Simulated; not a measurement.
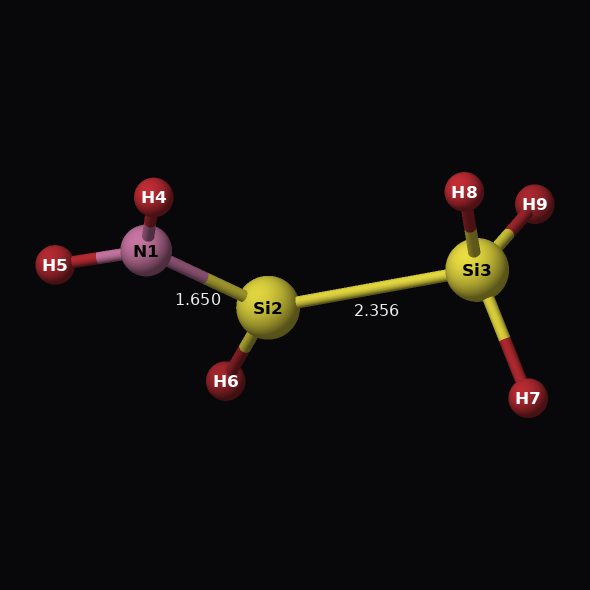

Bond lengths are marked in Å; every bond is drawn as one stick. Charge +1, singlet. The geometry was computed by an optimisation with PBE0-D4/def2-TZVP. No frequency run is at hand to confirm it as a minimum.

Q: Assign a bond order to each marked bond.

A: N1–Si2 double; Si2–Si3 single. This is one Lewis structure.

Q: Write the SMILES.

A: [NH2+]=[SiH][SiH3]

Cost: the PBE0-D4/def2-TZVP relaxation behind this (9 atoms in its input) took 9.5 s of wall time on 2 threads of AMD EPYC 9R45. The host was shared with other jobs. The program was a development build.
